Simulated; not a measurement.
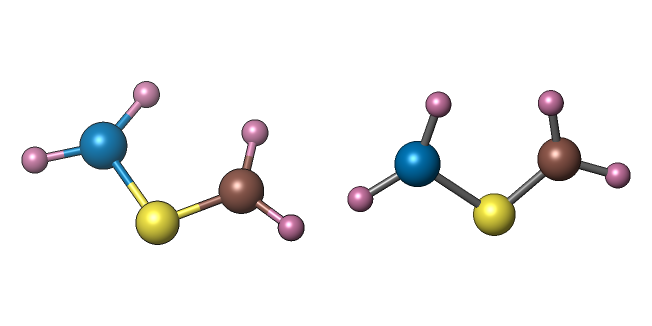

Two views of one molecule. Colours: aluminium blue, sulfur yellow, silicon brown, hydrogen pink.

The species has charge +1 and is a spin singlet. Computed geometry: PBE0-D4/def2-TZVP optimisation. No frequency run is at hand to confirm it as a minimum.

Q: What is the molecular formula?

A: AlH4SSi(+), 7 atoms: 1 aluminium, 4 hydrogen, 1 sulfur and 1 silicon.

Q: How many atoms are distinct by symmetry?

A: 7: 1 Al, 1 S, 1 Si, 1 H, 1 H, 1 H, 1 H.

Q: Count the bonded pairs by element.

A: 2 Al–H, 2 Si–H, 1 Al–S, 1 S–Si. Sticks follow a distance rule.

Q: Which point group does it belong to?

A: Cs.

Time and hardware: a run of the PBE0-D4/def2-TZVP calculation behind this (7 atoms in its input) took 29 s of wall time on 2 threads of Intel Xeon Platinum 8259CL. The host was shared, and the program was a development build.
